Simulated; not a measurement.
**CuB2: from a guess to a relaxed structure**

Where does this trial cell of CuB2 go when cell and atoms are let free?

Computed with an electronic-structure code (DFT PBE, scalar-relativistic, plane waves, PAW, unless a step's input says otherwise).

### 1 Starting point

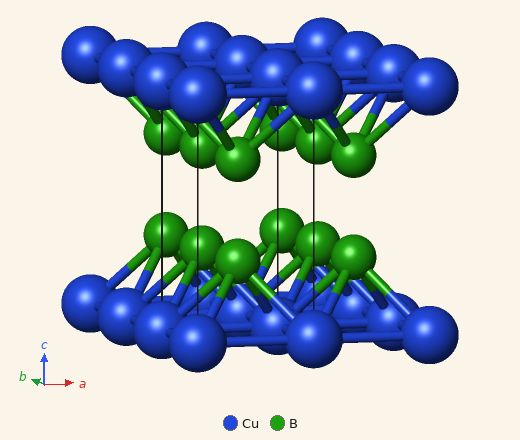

The starting structure, seen slightly off an axis (copper blue, boron green). 2×3×1 cells are drawn. Atoms on the faces are drawn again on the opposite ones.

Coordinates:

```xyz
3
Lattice="2.3405 0.0000 0.0000 0.0000 2.3405 0.0000 0.0000 0.0000 4.8290" Properties=species:S:1:pos:R:3 pbc="T T T"
Cu    0.0000    0.0000    0.0000
B     1.1702    1.1702    1.4246
B     1.1702    1.1702    3.4045
```

The cell is invented: species swapped into a database cell of Ga2Cu (P4/mmm, No. 123), with B on the Ga sites. Its size is a rough estimate.

### 2 Probe: one point on a coarse mesh

input.yaml reads:

```yaml
crystal:
  lattice:
    - [2.3404999, 0.0, 0.0]
    - [0.0, 2.3404999, 0.0]
    - [0.0, 0.0, 4.82903879]
  atoms:
    - { symbol: Cu, position: [0.0, 0.0, 0.0] }
    - { symbol: B, position: [0.5, 0.5, 0.29499999] }
    - { symbol: B, position: [0.5, 0.5, 0.70500001] }
basis:
  ecutwfc: 420
kpoints:
  mp_grid: { grid: [8, 8, 4] }
hamiltonian:
  xc: pbe
scf:
  occupations: { method: gaussian, width: 0.1 }
  lower_state_search: "off"
output:
  forces: true
  stress: true
  eigenvalues: true
```

Run with:

```
$ dft run input.yaml --threads 1 --pin off --max-ram 2048MiB --backend cpu --events-out ev --progress --plain --runs-dir out
```

Standard output, cut to the lines that bear on the results:

```text
Warning: RAYON_NUM_THREADS=1 ignored (pool sized by the plan → 1); use --threads N
[...]
Pseudopotentials: kind: paw
Pseudopotential: Cu, paw, valence charge 19, recommended cutoff 420 eV (normal), Cu.paw
Pseudopotential: B, paw, valence charge 3, recommended cutoff 420 eV (normal), B.paw
Functional definition: PBE
[...]
Crystal: 3 atoms, lattice volume = 26.453 Å³
Basis set: ecut = 420 eV, 509 PW (Γ), exchange–correlation on 32×32×72 points (8 copies of the dense FFT grid, shifted against one another)
Bands: 17, of which v1, the nominal top of the filled ones, is band 13 counted from 1 (12 counted from 0)
Symmetry: 16 space group operations
Space group: P4/mmm (ITA 123), of the structure as read, at distance tolerance 3.0e-5 Å
k-points: 45 of 256
[...]
SCF iter   1: F=—  HF=-6934.318652 eV  |F-HF|=—  |Δ(HF+E_count)|=         —  Δρ=4.91e-3  dr2=2.95e-3  ethr=1.77e-3  ⟨swp⟩=4.5  Hψ=3203  notcnv=0
[...]
SCF iter   6: F=-6934.318668 eV  HF=-6934.318668 eV  |F-HF|=1.06e-9  |Δ(HF+E_count)|=   3.11e-9  Δρ=2.97e-6  dr2=5.50e-10  ethr=1.17e-10  ⟨swp⟩=4.0  Hψ=3019  notcnv=0
[...]
SCF converged after 6 iterations
Free energy (F): -6934.318668 eV
[...]
E sigma→0 (E₀):  -6934.317923 eV
Entropy (-TS):   -0.001490 eV (-0.497 meV/atom)
Fermi energy:    13.522431 eV
[...]
--- Forces (eV/Å), atoms counted from 1 ---
  atom   1  Cu    -0.00000000     0.00000000     0.00000000
  atom   2  B      0.00000000     0.00000000     2.54150830
  atom   3  B      0.00000000     0.00000000    -2.54150830
[...]
--- Stress (GPa, compression-positive) ---
        6.642327       0.000000       0.000000
        0.000000       6.642327       0.000000
        0.000000       0.000000     -26.570136
  P = ⅓ Tr σ = -4.4285 GPa (-44.285 kbar)
--- Band table (eV; the first three rows and the last of 45) ---
  k-point 0: bands = ["-101.1055", "-58.4838", "-58.3698", "-58.3698", "-0.3912", "4.6385", "5.1889", "7.2575", "9.2480", "9.2480", "9.2587", "9.9506", "19.4098", "19.4098", "20.0053", "22.3937", "22.3937"]
[...]
```

It took 1.4 s on 1 thread of Arm Neoverse V1, shared host; peak memory 0.28 GiB.

From the probe: pressure -4.4 GPa, largest force 2.54 eV/Å, gap on this mesh none (metal). A cheap, loose relaxation comes first.

### 3 Coarse relaxation

input.yaml: that of step 2 with these lines changed.

```diff
@@ -22 +22,6 @@
   eigenvalues: true
+relax:
+  adjacent_minimum: "off"
+  f_tol: 0.04
+  max_steps: 70
+  cell: { stress_tol: 0.4 }
```

Run with:

```
$ dft run input.yaml --threads 1 --pin off --max-ram 2048MiB --backend cpu --events-out ev --progress --plain --runs-dir out
```

Standard output:

```text
Warning: RAYON_NUM_THREADS=1 ignored (pool sized by the plan → 1); use --threads N
Engine: dft, aarch64-unknown-linux-gnu
[... 4 set-up lines as earlier in the session ...]
  parameter kappa = 0.804
  parameter beta = 0.06672455060314922
  exchange = pbe_x(kappa = kappa, mu = beta*pi^2/3)
  correlation = pbe_c(beta = beta)
Crystal: 3 atoms, lattice volume = 26.453 Å³
Basis set: ecut = 420 eV, 509 PW (Γ), exchange–correlation on 32×32×72 points (8 copies of the dense FFT grid, shifted against one another)
Bands: 17, of which v1, the nominal top of the filled ones, is band 13 counted from 1 (12 counted from 0)
[... 2 set-up lines as earlier in the session ...]
k-points: 45 of 256
Non-local potential: Cu, projectors of the file, l = 0: 3, l = 1: 2, l = 2: 3, l = 3: 1
Non-local potential: B, projectors of the file, l = 0: 2, l = 1: 2, l = 2: 1
PAW form: soft (Blöchl's): semilocal exchange-correlation on the pseudo side does not see the compensation charge
PAW one-centre angular grid: Cu, 590 points (default); XC on 64 Gauss nodes
PAW one-centre angular grid: B, 110 points (default); XC on 64 Gauss nodes
Initial density: superposition of atomic densities (neutral atoms: chi_scale 0, normalization atom), corrected by the library's trained network
Initial wavefunctions: pseudopotential atomic-orbital guess
Functional: x = pbe(κ = 0.804, μ = 0.2195149727645171), c = pbe(β = 0.06672455060314922)
SCF iter   1: F=—  HF=-6934.318652 eV  |F-HF|=—  |Δ(HF+E_count)|=         —  Δρ=4.91e-3  dr2=2.95e-3  ethr=1.77e-3  ⟨swp⟩=4.5  Hψ=3203  notcnv=0
preconditioner: auto → none  [insulator: Δε(μ)=0.184 eV  Ē_g=10.320 eV  σ=0.100 eV  W_gap=0.72  n_scr=8 (ndim 8)  ℏωp=29.8 eV  f_vac=0.000  D(μ)=0.30/eV (n_scr^D=2)  ε∞_Penn≈9.3]
SCF iter   2: F=—  HF=-6934.318632 eV  |F-HF|=—  |Δ(HF+E_count)|=   2.00e-5  Δρ=1.42e-3  dr2=2.21e-4  ethr=1.18e-5  ⟨swp⟩=2.0  Hψ=1509  notcnv=0
SCF iter   3: F=—  HF=-6934.318664 eV  |F-HF|=—  |Δ(HF+E_count)|=   3.18e-5  Δρ=9.84e-4  dr2=1.16e-4  ethr=8.83e-7  ⟨swp⟩=2.0  Hψ=1246  notcnv=0
SCF iter   4: F=—  HF=-6934.318674 eV  |F-HF|=—  |Δ(HF+E_count)|=   1.00e-5  Δρ=4.03e-5  dr2=9.00e-7  ethr=4.63e-7  ⟨swp⟩=2.2  Hψ=1076  notcnv=0
SCF iter   5: F=—  HF=-6934.318668 eV  |F-HF|=—  |Δ(HF+E_count)|=   5.57e-6  Δρ=1.58e-5  dr2=2.93e-8  ethr=3.60e-9  ⟨swp⟩=2.1  Hψ=1069  notcnv=0
SCF iter   6: F=-6934.318668 eV  HF=-6934.318668 eV  |F-HF|=1.06e-9  |Δ(HF+E_count)|=   3.11e-9  Δρ=2.97e-6  dr2=5.50e-10  ethr=1.17e-10  ⟨swp⟩=4.0  Hψ=3019  notcnv=0
SCF 1 converged in 6 iterations: F = -6934.318668 eV  dr2 = 5.50e-10
relax step   1: F+E_penalty+E_count = -6934.31866831 eV  Δ(F+E_penalty+E_count) = +0.000e0 eV  max|allowed force component| = 2.542e0 eV/Å  Δτ_max = 0.0000 Å  P = -4.428 GPa  Ω = 26.453 Å³  (6 SCF iters, dr2 threshold 1.00e-7 eV, accepted)
Crystal: 3 atoms, lattice volume = 25.445 Å³
Basis set: ecut = 420 eV, 499 PW (Γ), exchange–correlation on 32×32×72 points (8 copies of the dense FFT grid, shifted against one another)
Initial density: handed on by an earlier stage of this run
Initial wavefunctions: those handed on with the density
iter 1 solved again at ethr=1.89e-3 eV; its pass at ethr=3.10e-3 eV (dr2=4.73e-1 eV) is discarded
SCF iter   1: F=—  HF=-6934.838252 eV  |F-HF|=—  |Δ(HF+E_count)|=         —  Δρ=3.73e-2  dr2=4.74e-1  ethr=1.89e-3  ⟨swp⟩=1.0  Hψ=4536  notcnv=0
preconditioner: auto → none  [metal: Δε(μ)=0.003 eV  Ē_g=10.393 eV  σ=0.100 eV  W_gap=0.02  n_scr=6 (ndim 8)  ℏωp=30.4 eV  f_vac=0.000  D(μ)=1.62/eV (n_scr^D=16)]
SCF iter   2: F=—  HF=-6934.749304 eV  |F-HF|=—  |Δ(HF+E_count)|=   8.89e-2  Δρ=1.23e-2  dr2=3.19e-2  ethr=1.89e-3  ⟨swp⟩=2.1  Hψ=1050  notcnv=0
SCF iter   3: F=—  HF=-6934.743328 eV  |F-HF|=—  |Δ(HF+E_count)|=   5.98e-3  Δρ=2.12e-3  dr2=9.65e-4  ethr=1.27e-4  ⟨swp⟩=1.2  Hψ=1149  notcnv=0
SCF iter   4: F=—  HF=-6934.743156 eV  |F-HF|=—  |Δ(HF+E_count)|=   1.72e-4  Δρ=1.33e-3  dr2=2.72e-4  ethr=3.86e-6  ⟨swp⟩=2.3  Hψ=1316  notcnv=0  defer=1
SCF iter   5: F=—  HF=-6934.743072 eV  |F-HF|=—  |Δ(HF+E_count)|=   8.46e-5  Δρ=2.05e-4  dr2=3.89e-6  ethr=1.09e-6  ⟨swp⟩=2.0  Hψ=1076  notcnv=0  defer=2
SCF iter   6: F=-6934.743075 eV  HF=-6934.743075 eV  |F-HF|=3.61e-8  |Δ(HF+E_count)|=   3.34e-6  Δρ=2.81e-5  dr2=1.52e-7  ethr=1.20e-9  ⟨swp⟩=7.6  Hψ=3995  notcnv=0
SCF 2 converged in 6 iterations: F = -6934.743075 eV  dr2 = 1.52e-7
relax step   2: F+E_penalty+E_count = -6934.74307490 eV  Δ(F+E_penalty+E_count) = -4.244e-1 eV  max|allowed force component| = 1.083e0 eV/Å  Δτ_max = 0.0762 Å  P = +2.234 GPa  Ω = 25.445 Å³  energy of the carried Pulay correction = +1.519e-3 eV  (6 SCF iters, dr2 threshold 3.00e-7 eV, accepted)
Crystal: 3 atoms, lattice volume = 25.284 Å³
iter 1 solved again at ethr=4.51e-4 eV; its pass at ethr=3.10e-3 eV (dr2=1.13e-1 eV) is discarded
SCF iter   1: F=—  HF=-6934.808798 eV  |F-HF|=—  |Δ(HF+E_count)|=         —  Δρ=1.69e-2  dr2=1.13e-1  ethr=4.51e-4  ⟨swp⟩=1.0  Hψ=4507  notcnv=0
preconditioner: auto → none  [metal: Δε(μ)=0.079 eV  Ē_g=10.539 eV  σ=0.100 eV  W_gap=0.42  n_scr=6 (ndim 8)  ℏωp=30.4 eV  f_vac=0.000  D(μ)=0.97/eV (n_scr^D=2)]
SCF iter   2: F=—  HF=-6934.780218 eV  |F-HF|=—  |Δ(HF+E_count)|=   2.86e-2  Δρ=7.24e-3  dr2=9.97e-3  ethr=4.51e-4  ⟨swp⟩=2.1  Hψ=1128  notcnv=0
SCF iter   3: F=—  HF=-6934.778264 eV  |F-HF|=—  |Δ(HF+E_count)|=   1.95e-3  Δρ=2.07e-3  dr2=5.72e-4  ethr=3.99e-5  ⟨swp⟩=2.3  Hψ=1452  notcnv=0
SCF iter   4: F=—  HF=-6934.778003 eV  |F-HF|=—  |Δ(HF+E_count)|=   2.62e-4  Δρ=7.33e-4  dr2=7.56e-5  ethr=2.29e-6  ⟨swp⟩=2.2  Hψ=1387  notcnv=0
SCF iter   5: F=—  HF=-6934.777988 eV  |F-HF|=—  |Δ(HF+E_count)|=   1.43e-5  Δρ=1.08e-4  dr2=1.18e-6  ethr=3.02e-7  ⟨swp⟩=1.9  Hψ=1079  notcnv=0
SCF iter   6: F=-6934.777989 eV  HF=-6934.777989 eV  |F-HF|=1.70e-8  |Δ(HF+E_count)|=   4.84e-7  Δρ=1.42e-5  dr2=1.31e-8  ethr=1.20e-9  ⟨swp⟩=7.1  Hψ=3898  notcnv=0
SCF 3 converged in 6 iterations: F = -6934.777989 eV  dr2 = 1.31e-8
relax step   3: F+E_penalty+E_count = -6934.77798880 eV  Δ(F+E_penalty+E_count) = -3.491e-2 eV  max|allowed force component| = 6.039e-1 eV/Å  Δτ_max = 0.0442 Å  P = +6.569 GPa  Ω = 25.284 Å³  energy of the carried Pulay correction = +1.767e-3 eV  (6 SCF iters, dr2 threshold 3.00e-7 eV, accepted)
Crystal: 3 atoms, lattice volume = 25.843 Å³
Basis set: ecut = 420 eV, 507 PW (Γ), exchange–correlation on 32×32×72 points (8 copies of the dense FFT grid, shifted against one another)
iter 1 solved again at ethr=2.67e-4 eV; its pass at ethr=3.10e-3 eV (dr2=6.68e-2 eV) is discarded
SCF iter   1: F=—  HF=-6934.809264 eV  |F-HF|=—  |Δ(HF+E_count)|=         —  Δρ=1.43e-2  dr2=6.71e-2  ethr=2.67e-4  ⟨swp⟩=1.0  Hψ=4417  notcnv=0
preconditioner: auto → none  [metal: Δε(μ)=0.055 eV  Ē_g=10.579 eV  σ=0.100 eV  W_gap=0.30  n_scr=6 (ndim 8)  ℏωp=30.1 eV  f_vac=0.000  D(μ)=1.63/eV (n_scr^D=16)]
SCF iter   2: F=—  HF=-6934.797313 eV  |F-HF|=—  |Δ(HF+E_count)|=   1.20e-2  Δρ=2.98e-3  dr2=2.56e-3  ethr=2.67e-4  ⟨swp⟩=2.0  Hψ=1018  notcnv=0
SCF iter   3: F=—  HF=-6934.796572 eV  |F-HF|=—  |Δ(HF+E_count)|=   7.41e-4  Δρ=1.36e-3  dr2=3.41e-4  ethr=1.03e-5  ⟨swp⟩=2.0  Hψ=1281  notcnv=0
SCF iter   4: F=—  HF=-6934.796515 eV  |F-HF|=—  |Δ(HF+E_count)|=   5.72e-5  Δρ=4.69e-4  dr2=2.82e-5  ethr=1.36e-6  ⟨swp⟩=2.2  Hψ=1179  notcnv=0
SCF iter   5: F=—  HF=-6934.796503 eV  |F-HF|=—  |Δ(HF+E_count)|=   1.17e-5  Δρ=1.08e-4  dr2=9.76e-7  ethr=1.13e-7  ⟨swp⟩=2.0  Hψ=1128  notcnv=0
SCF iter   6: F=-6934.796504 eV  HF=-6934.796504 eV  |F-HF|=3.34e-8  |Δ(HF+E_count)|=   1.06e-6  Δρ=7.63e-6  dr2=5.74e-9  ethr=1.20e-9  ⟨swp⟩=7.0  Hψ=3884  notcnv=0
SCF 4 converged in 6 iterations: F = -6934.796504 eV  dr2 = 5.74e-9
relax step   4: F+E_penalty+E_count = -6934.79650423 eV  Δ(F+E_penalty+E_count) = -1.852e-2 eV  max|allowed force component| = 2.006e-1 eV/Å  Δτ_max = 0.0148 Å  P = +0.538 GPa  Ω = 25.843 Å³  energy of the carried Pulay correction = +9.122e-4 eV  (6 SCF iters, dr2 threshold 3.00e-7 eV, accepted)
Crystal: 3 atoms, lattice volume = 25.946 Å³
iter 1 solved again at ethr=3.75e-6 eV; its pass at ethr=3.10e-3 eV (dr2=9.38e-4 eV) is discarded
SCF iter   1: F=—  HF=-6934.797918 eV  |F-HF|=—  |Δ(HF+E_count)|=         —  Δρ=2.26e-3  dr2=8.93e-4  ethr=3.75e-6  ⟨swp⟩=2.1  Hψ=4218  notcnv=0
preconditioner: auto → none  [metal: Δε(μ)=0.060 eV  Ē_g=10.442 eV  σ=0.100 eV  W_gap=0.31  n_scr=6 (ndim 8)  ℏωp=30.1 eV  f_vac=0.000  D(μ)=1.23/eV (n_scr^D=8)]
SCF iter   2: F=—  HF=-6934.797741 eV  |F-HF|=—  |Δ(HF+E_count)|=   1.78e-4  Δρ=4.70e-4  dr2=2.86e-5  ethr=3.57e-6  ⟨swp⟩=2.1  Hψ=1075  notcnv=0
SCF iter   3: F=—  HF=-6934.797706 eV  |F-HF|=—  |Δ(HF+E_count)|=   3.49e-5  Δρ=2.52e-4  dr2=1.08e-5  ethr=1.14e-7  ⟨swp⟩=2.0  Hψ=1210  notcnv=0
SCF iter   4: F=—  HF=-6934.797705 eV  |F-HF|=—  |Δ(HF+E_count)|=   8.34e-7  Δρ=1.07e-4  dr2=1.81e-6  ethr=4.31e-8  ⟨swp⟩=1.0  Hψ=765  notcnv=0
iter 5 did not close the SCF: its close was put off for the readings that it lacked (scf_convergence_deferred on its scf_iter line)
SCF iter   5: F=-6934.797705 eV  HF=-6934.797705 eV  |F-HF|=2.10e-8  |Δ(HF+E_count)|=   4.63e-8  Δρ=1.78e-5  dr2=4.92e-8  ethr=7.26e-9  ⟨swp⟩=2.5  Hψ=1114  notcnv=0
SCF iter   6: F=-6934.797705 eV  HF=-6934.797705 eV  |F-HF|=1.99e-10  |Δ(HF+E_count)|=   2.28e-9  Δρ=2.67e-6  dr2=7.97e-10  ethr=1.97e-10  ⟨swp⟩=2.9  Hψ=2938  notcnv=0
SCF 5 converged in 6 iterations: F = -6934.797705 eV  dr2 = 7.97e-10
relax step   5: F+E_penalty+E_count = -6934.79770487 eV  Δ(F+E_penalty+E_count) = -1.201e-3 eV  max|allowed force component| = 2.097e-2 eV/Å  Δτ_max = 0.0048 Å  P = -0.015 GPa  Ω = 25.946 Å³  energy of the carried Pulay correction = +7.572e-4 eV  (6 SCF iters, dr2 threshold 3.00e-7 eV, accepted)
Basis set: ecut = 420 eV, 507 PW (Γ), exchange–correlation on 32×32×64 points (8 copies of the dense FFT grid, shifted against one another)
Initial wavefunctions: pseudopotential atomic-orbital guess (no wavefunctions were taken with the density)
iter 1 solved again at ethr=1.65e-8 eV; its pass at ethr=3.10e-3 eV (dr2=4.12e-6 eV) is discarded
SCF iter   1: F=—  HF=-6934.797194 eV  |F-HF|=—  |Δ(HF+E_count)|=         —  Δρ=5.73e-4  dr2=2.52e-6  ethr=1.65e-8  ⟨swp⟩=3.3  Hψ=5501  notcnv=0
preconditioner: auto → none  [metal: Δε(μ)=0.059 eV  Ē_g=10.431 eV  σ=0.100 eV  W_gap=0.31  n_scr=6 (ndim 8)  ℏωp=30.1 eV  f_vac=0.000  D(μ)=1.25/eV (n_scr^D=8)]
SCF iter   2: F=—  HF=-6934.797363 eV  |F-HF|=—  |Δ(HF+E_count)|=   1.68e-4  Δρ=2.90e-4  dr2=8.98e-7  ethr=1.01e-8  ⟨swp⟩=2.6  Hψ=1143  notcnv=0
SCF iter   3: F=—  HF=-6934.797413 eV  |F-HF|=—  |Δ(HF+E_count)|=   5.06e-5  Δρ=5.37e-5  dr2=3.09e-7  ethr=3.59e-9  ⟨swp⟩=2.0  Hψ=1085  notcnv=0
iter 4 did not close the SCF: its close was put off for the readings that it lacked (scf_convergence_deferred on its scf_iter line)
SCF iter   4: F=-6934.797413 eV  HF=-6934.797413 eV  |F-HF|=1.82e-8  |Δ(HF+E_count)|=   3.23e-7  Δρ=5.91e-6  dr2=8.94e-10  ethr=1.24e-9  ⟨swp⟩=2.2  Hψ=1164  notcnv=0
iter 5 did not close the SCF: its close was put off for the readings that it lacked (scf_convergence_deferred on its scf_iter line)
SCF iter   5: F=-6934.797413 eV  HF=-6934.797413 eV  |F-HF|=4.78e-10  |Δ(HF+E_count)|=   1.79e-8  Δρ=1.12e-6  dr2=6.61e-11  ethr=3.58e-12  ⟨swp⟩=2.2  Hψ=1178  notcnv=0
SCF iter   6: F=-6934.797413 eV  HF=-6934.797413 eV  |F-HF|=5.46e-12  |Δ(HF+E_count)|=  4.98e-10  Δρ=1.28e-7  dr2=1.07e-12  ethr=1.00e-12  ⟨swp⟩=2.1  Hψ=2274  notcnv=0
SCF 6 converged in 6 iterations: F = -6934.797413 eV  dr2 = 1.07e-12
relax step   6: F+E_penalty+E_count = -6934.79741343 eV  Δ(F+E_penalty+E_count) = +2.914e-4 eV  max|allowed force component| = 2.098e-2 eV/Å  Δτ_max = 0.0000 Å  P = -0.024 GPa  Ω = 25.946 Å³  stress off target by 2.18e-1 GPa  SCF on the basis re-selected at this cell (its energy is not comparable with the rows above)  (6 SCF iters)
basis re-selected at this cell: Δ(F+E_penalty+E_count) = +2.914e-4 eV, ΔP = -0.008 GPa vs the last step (what re-selecting the basis moved, of the pressure what is left beyond the Pulay correction that the steps carried, after the strain that the cell walked since its last selection, with what the two solves' SCF thresholds leave and, on support functions, any second-order correction that the steps lacked; it is no measure of the basis error at this ecutwfc). The dense FFT grid was sized anew with the basis: this SCF ran on 16×16×32 points, the steps before it on 16×16×36, so part of this shift can come from that change (see relax.cell in the input reference). This SCF's stress stands 2.18e-1 GPa from its target on what of the cell is left free (relax.cell.stress_tol is 4.00e-1 GPa) and its largest allowed force component is 2.10e-2 eV/Å (relax.f_tol is 4.00e-2 eV/Å): within both
SCF converged after 6 iterations
Free energy (F): -6934.797413 eV
Harris-Foulkes:  -6934.797413 eV  (|F-HF|=5.46e-12)
Internal energy: -6934.791169 eV  (E = F + TS)
E sigma→0 (E₀):  -6934.794291 eV
Entropy (-TS):   -0.006245 eV (-2.082 meV/atom)
Fermi energy:    13.686860 eV
--- Per-component energies (eV) ---
  E_band       = -406.132343
  E_kinetic    = 389.332647
  E_local      = -5603.789925  (includes V_loc(G=0)·N_el)
  E_nonlocal   = 405.964284
  E_hartree    = 2518.127994
  E_xc         = -153.531495
  E_vxc        = -191.648702  (∫ρ·V_xc dr)
  E_paw        = -1811.878496  (= ΣΔE_a)
  E_vpaw       = -442.246997  (= ΣTr[D̂ρ^β])
  E_aug_tail   = 0.000287  (compensation charges beyond the density's cutoff)
  E_ewald      = -2679.016466
  E_smearing   = -0.006245  (= −TS)
  E_closure    = -0.000000  (closes the sum)
  Σ components = -6934.797413   (vs F -6934.797413, Δ=0.00e0)
--- Forces (eV/Å), atoms counted from 1 ---
  atom   1  Cu    -0.00000000    -0.00000000     0.00000000
  atom   2  B     -0.00000000     0.00000000     0.02097718
  atom   3  B     -0.00000000     0.00000000    -0.02097718
  max |Σ_I F_I| component: 6.07e-18 eV/Å
--- Stress (GPa, compression-positive) ---
        0.073783       0.000000       0.000000
        0.000000       0.073783       0.000000
        0.000000       0.000000      -0.218261
  P = ⅓ Tr σ = -0.0236 GPa (-0.236 kbar)
--- Band table (eV; the first three rows and the last of 45) ---
  k-point 0: bands = ["-100.7058", "-58.0573", "-57.9938", "-57.9938", "-0.0783", "5.3807", "5.8385", "7.8040", "9.6377", "9.6493", "9.6493", "10.2620", "18.7144", "18.7144", "23.2403", "23.2403", "24.4279"]
  k-point 1: bands = ["-100.7058", "-58.0573", "-57.9938", "-57.9938", "0.3116", "3.2865", "7.6883", "7.8056", "9.6340", "9.6340", "10.1012", "10.2621", "19.0991", "19.0991", "20.9803", "22.4592", "22.4592"]
  k-point 2: bands = ["-100.7058", "-58.0573", "-57.9938", "-57.9938", "1.4249", "1.4946", "7.8071", "8.2893", "9.6188", "9.6188", "10.2621", "10.9733", "19.0282", "19.7033", "19.7033", "21.5176", "21.5176"]
  k-point 44: bands = ["-100.6821", "-58.1041", "-58.1041", "-58.0337", "6.0936", "7.4006", "7.4006", "9.6979", "10.4697", "10.9037", "12.3448", "12.3448", "12.9931", "12.9931", "16.0037", "16.6908", "18.9655"]
--- Relaxed structure (5 steps of the walk, 5 accepted, 1 SCFs on fresh bases) ---
  F+E_penalty+E_count = -6934.79741343 eV   max|allowed force component| = 2.098e-2 eV/Å   (the final SCF, on the basis selected at the relaxed cell)
  cell:  # Å, volume = 25.9458 Å³
    - [2.3863645961345274, -1.1346216338584197e-34, 0.0]
    - [-1.1346216338584197e-34, 2.3863645961345274, 0.0]
    - [0.0, 0.0, 4.556107867834172]
  atoms:
    - { symbol: Cu, position: [-6.385823318879489e-35, 6.214391820386081e-36, -5.987124806870061e-20] }
    - { symbol: B, position: [0.5, 0.5, 0.31785047608433864] }
    - { symbol: B, position: [0.5, 0.5, 0.6821495239156614] }
```

It took 9.6 s on 1 thread of Arm Neoverse V1, shared host; peak memory 0.3 GiB.

The steps of the relaxation:

| step | energy from step 1 (eV/cell) | largest force component (eV/Å) | pressure (GPa) | volume (Å³) |
| --- | --- | --- | --- | --- |
| 1 | 0.0000 | 2.5415 | -4.43 | 26.45 |
| 2 | -0.4244 | 1.0826 | 2.23 | 25.45 |
| 3 | -0.4593 | 0.6039 | 6.57 | 25.28 |
| 4 | -0.4778 | 0.2006 | 0.54 | 25.84 |
| 5 | -0.4790 | 0.0210 | -0.02 | 25.95 |
| 6 | -0.4787 | 0.0210 | -0.02 | 25.95 |

Step 1 is the start. Step 6 repeats the geometry before it on a plane-wave basis chosen anew for that cell, so its energy need not be comparable with the rows above.

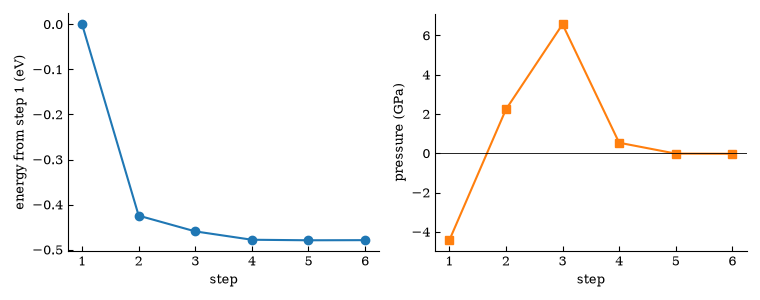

Energy and pressure along the relaxation.

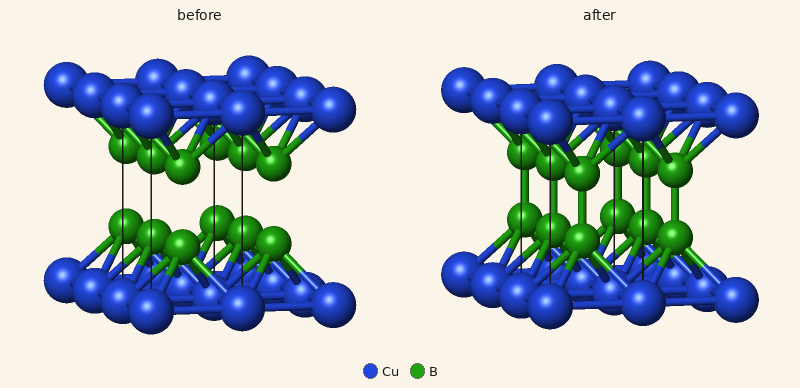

Before and after, at one scale.

|  | before | after | change |
| --- | --- | --- | --- |
| a (Å) | 2.340 | 2.386 | +2.0 % |
| b (Å) | 2.340 | 2.386 | +2.0 % |
| c (Å) | 4.829 | 4.556 | -5.7 % |
| volume (Å³/atom) | 8.82 | 8.65 | -1.9 % |
| shortest distance (Å) | 1.980 | 1.660 | -16.2 % |
| space group (0.01 Å) | P4/mmm | P4/mmm | same |

Forces and stress were held to the start's 16 operations: a distortion of lower symmetry was not tested.

(Continued in part 2 of 2.)
